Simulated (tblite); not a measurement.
```xyz
19
charge 0, multiplicity 1
O     3.5725    0.5381   -0.2167
B     2.2101    0.3764   -0.2677
O     1.6260    0.7773   -1.4322
B     1.2797   -0.2849    1.0221
N    -0.1646   -0.2528    0.5459
C    -0.6741   -1.2541   -0.1841
C    -1.9297   -1.2083   -0.7471
C    -2.7253   -0.0869   -0.5512
C    -2.2011    0.9476    0.2130
C    -0.9343    0.8266    0.7389
H     3.9865    0.2592    0.5967
H     2.2585    1.1227   -2.0667
H     1.6022   -1.4194    1.2229
H     1.3851    0.3902    2.0039
H    -0.0312   -2.1102   -0.3165
H    -2.2845   -2.0439   -1.3299
H    -3.7147   -0.0228   -0.9748
H    -2.7743    1.8415    0.4022
H    -0.4966    1.6129    1.3340
```

Work out the structure from the coordinates.

It has 19 atoms: 5 carbon, 9 hydrogen, 2 boron, 1 nitrogen and 2 oxygen (C₅H₉B₂NO₂). Its SMILES string is `OB(O)[BH2-][n+]1ccccc1`. Independent rings (smallest set): 1 of 6 members, 1 of them aromatic. Among its groups: B–H bond. Coordination: 2 O bent; 1 B trigonal planar; 1 B tetrahedral; 1 N trigonal planar; 5 C trigonal planar.

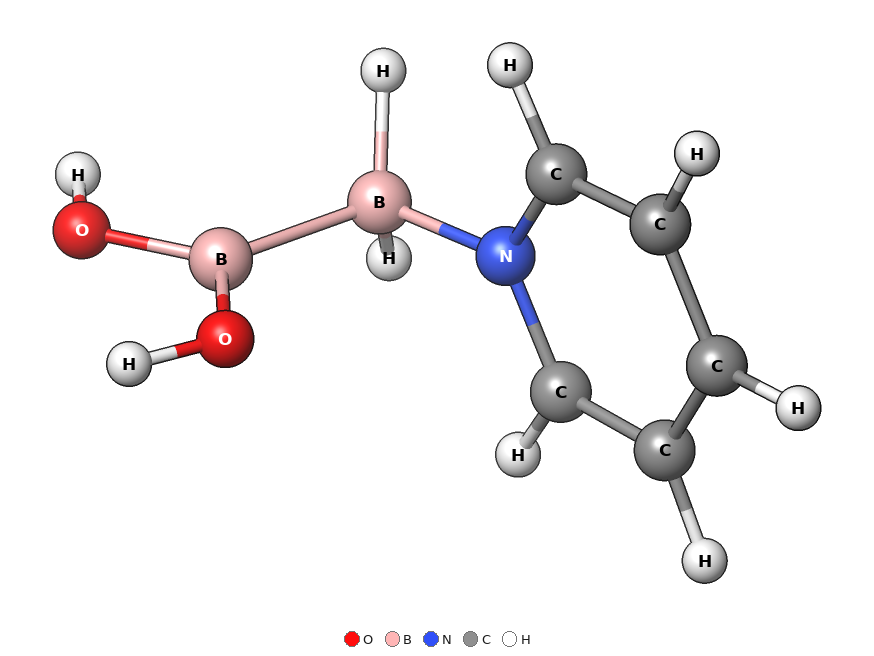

(Drawn from a calculation with tblite.)

The GFN2-xTB harmonic vibrations run behind this (19 atoms in its input) needed 0.62 s (wall time) on one thread of Arm Neoverse V2, with a peak memory of 0.17 GiB. The host was shared, so the time is rough.
